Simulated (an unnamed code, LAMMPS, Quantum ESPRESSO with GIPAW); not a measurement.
# Si14H2O29: predicting 29Si, 1H and 17O parameters site by site

The model is an amorphous hydroxylated silica of 45 atoms, Si14H2O29, relaxed by DFT.

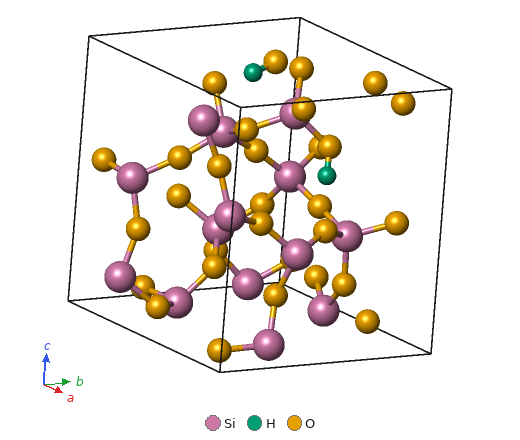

The relaxed model (silicon pink, hydrogen teal, oxygen orange). Bonds to atoms that aren't drawn are left out. Some periodic images of atoms are drawn too.

```csv
atom,surroundings,further,mean bond (Å),bridge angle (°)
Si1,Q4,next 4 Si,1.631,157
Si2,Q4,next 4 Si,1.628,152
Si3,Q4,next 4 Si,1.626,139
Si4,Q4,next 4 Si,1.628,139
Si5,Q4,next 4 Si,1.632,161
Si6,Q4,next 4 Si,1.632,131
Si7,Q4,next 4 Si,1.631,135
Si8,Q4,next 4 Si,1.615,147
Si9,Q3,next 3 Si,1.628,134
Si10,Q4,next 4 Si,1.632,156
Si11,Q4,next 4 Si,1.633,138
Si12,Q4,next 4 Si,1.626,155
Si13,Q4,next 4 Si,1.621,143
Si14,Q3,next 3 Si,1.634,132
H15,H of Si-OH,next anion at 1.81 Å,0.976,-
H16,H of Si-OH,next anion at 1.76 Å,0.980,-
O17,bridging Si-O-Si,-,1.640,125
O18,bridging Si-O-Si,-,1.635,123
O19,bridging Si-O-Si,-,1.616,167
O20,bridging Si-O-Si,-,1.631,125
O21,bridging Si-O-Si,-,1.626,125
O22,bridging Si-O-Si,-,1.620,138
O23,bridging Si-O-Si,-,1.619,143
O24,Si-OH,-,1.620,-
O25,bridging Si-O-Si,-,1.633,128
O26,bridging Si-O-Si,-,1.629,129
O27,bridging Si-O-Si,-,1.631,139
O28,bridging Si-O-Si,-,1.622,173
O29,bridging Si-O-Si,-,1.631,154
O30,bridging Si-O-Si,-,1.611,143
O31,bridging Si-O-Si,-,1.622,140
O32,bridging Si-O-Si,-,1.640,127
O33,bridging Si-O-Si,-,1.654,146
O34,bridging Si-O-Si,-,1.621,148
O35,bridging Si-O-Si,-,1.639,143
O36,bridging Si-O-Si,-,1.642,129
O37,bridging Si-O-Si,-,1.625,174
O38,bridging Si-O-Si,-,1.625,145
O39,bridging Si-O-Si,-,1.622,169
O40,bridging Si-O-Si,-,1.639,130
O41,Si-OH,-,1.618,-
O42,bridging Si-O-Si,-,1.637,142
O43,bridging Si-O-Si,-,1.632,165
O44,bridging Si-O-Si,-,1.619,161
O45,bridging Si-O-Si,-,1.616,176
```

Q: Estimate the NMR parameters of these atoms (PBE; GIPAW shieldings, PAW field gradients).

To turn shieldings into shifts, lines fitted to measured solids are used. 29Si: δ = (307.6 − σ) / 1.246, zero at TMS, fitted to 11 measured sites in Al2Si2O5(OH)4, Al2SiO5, BaSiO3, Li2Si2O5, LiAlSi2O6, Mg3Si4O10(OH)2, Na2Si2O5, SiO2 and SrLi2SiO4 and others, with a scatter of 1.4 ppm (standard error over the points kept); 17O: δ = (263.5 − σ) / 1.182, zero at liquid water, fitted to 7 measured sites in Al2O3, Li2SO4·H2O, MgO, Na2Si2O5 and SiO2, with a scatter of 5.0 ppm (standard error over the points kept). Those crystals were relaxed in atoms and cell by the unnamed code on the PAW set used for this model (soft_1). The σ that goes into the lines is σ_iso plus the shape term of a spherical sample, 7.3 ppm here. No line is used for 1H: its fit to 5 measured sites scatters by 1.0 ppm, over our bar. The silicon line rests on four-coordinate oxides alone. Of the shifts, some of 29Si (fitted from -108.5 to -68 ppm) lie beyond the fitted range, where the error can exceed the scatter.

σ_iso holds no macroscopic shape term. C_Q is for 2H and 17O.

```csv
atom,σ_iso (ppm),span (ppm),δ_iso (ppm),C_Q (MHz),η_Q
Si1,443.3,16.1,-114.8,-,-
Si2,438.7,34.9,-111.1,-,-
Si3,424.0,37.6,-99.3,-,-
Si4,428.6,8.5,-103.0,-,-
Si5,448.0,10.0,-118.6,-,-
Si6,415.6,14.0,-92.6,-,-
Si7,424.2,21.7,-99.5,-,-
Si8,435.2,16.7,-108.3,-,-
Si9,414.8,38.7,-91.9,-,-
Si10,442.8,22.4,-114.4,-,-
Si11,427.0,24.0,-101.7,-,-
Si12,441.7,31.1,-113.5,-,-
Si13,431.9,27.5,-105.7,-,-
Si14,411.3,32.2,-89.1,-,-
H15,17.56,28.5,-,0.266,0.07
H16,17.45,30.9,-,0.254,0.09
O17,197.5,-,49.6,-5.41,0.43
O18,190.9,-,55.2,-5.20,0.41
O19,201.3,-,46.4,-6.60,0.05
O20,201.0,-,46.7,-5.27,0.58
O21,198.1,-,49.1,-5.44,0.67
O22,206.9,-,41.7,-5.75,0.39
O23,203.3,-,44.8,-6.07,0.24
O24,219.0,-,31.5,-7.36,0.71
O25,201.6,-,46.2,-5.98,0.41
O26,199.2,-,48.2,-5.40,0.42
O27,201.0,-,46.7,-6.20,0.19
O28,227.6,-,24.2,-7.12,0.02
O29,207.8,-,40.9,-6.60,0.05
O30,204.7,-,43.5,-5.61,0.28
O31,206.7,-,41.8,-5.69,0.32
O32,195.0,-,51.8,-5.44,0.42
O33,197.7,-,49.5,-6.44,0.35
O34,200.8,-,46.9,-6.60,0.17
O35,211.7,-,37.7,-6.59,0.19
O36,184.4,-,60.7,-5.46,0.42
O37,217.1,-,33.0,-7.07,0.08
O38,199.9,-,47.7,-6.11,0.28
O39,213.8,-,35.8,-6.92,0.09
O40,203.3,-,44.8,-5.83,0.38
O41,226.4,-,25.2,-7.63,0.63
O42,200.0,-,47.5,-5.82,0.43
O43,222.6,-,28.4,-7.17,0.04
O44,220.3,-,30.4,-6.83,0.05
O45,204.6,-,43.6,-7.03,0.06
```

The mean 29Si shift falls with the number of bridging anions, by 16 ppm per bridge from Q3 to Q4, the order on which Qn assignments rest, though with so few atoms angles weigh in as well. Over the 12 sites of class Q4, δ_iso falls with the mean bridging angle, by 0.79 ppm for each degree (correlation -0.99). The shares of structural units belong to this one small cell, cooled at 100 K/ps, and are not those of a real glass. The protons were placed by hand on the quenched network, which was not melted with them. In tests on four oxide crystals this set-up gave field gradients 4 to 9 % above those of a second PAW code at oxygen, and 6 % below at Al in corundum. Shieldings of H without the shape term lie 7.3 ppm below those of a spherical sample. Hydrogen's values are less sure: it is a fixed classical nucleus here, and the bulk susceptibility matters on its narrow scale. The response used a single k-point, (¼, ¼, ¼). In tests on three oxide cells of about 25 atoms that left errors of 1 to 3.5 ppm on Si and Al, under 1 ppm on B, Li and H and 5 to 12 ppm on O (r.m.s., against a shifted 2×2×2 mesh); other nuclei were not tested. Spans missed by up to 10 ppm on Si and Al and by tens of ppm on O, so none are given for anions.

Wall times in the study that this comes from, which may hold more runs than are used here (PBE, Si14H2O29, 45 atoms), on shared hosts:

| program | run | k-mesh | cutoff | hardware | wall time |
| --- | --- | --- | --- | --- | --- |
| unnamed code | SCF and fields at the nuclei | 2×2×2 | 420 eV | 4 threads of Arm Neoverse V1 | 30 s |

Each time is that of one step. Some steps read the files of earlier runs, which need not all be listed here.

[Logs are printed without paths, hosts, clocks, repeated set-up lines and the standing remarks that a program may print on its own settings, such as how far it seeks lower states.]

[Hosts, paths, dates, database ids (printed as entryN), source tags and the programs' standing remarks are cut or masked in the printed files.]

[Where a shifted k mesh is named, it is that of the shielding runs; field gradients and relaxations by the unnamed code can have run on the unshifted mesh.]

[This study's Quantum ESPRESSO runs used a patched development version (8.0dev).]
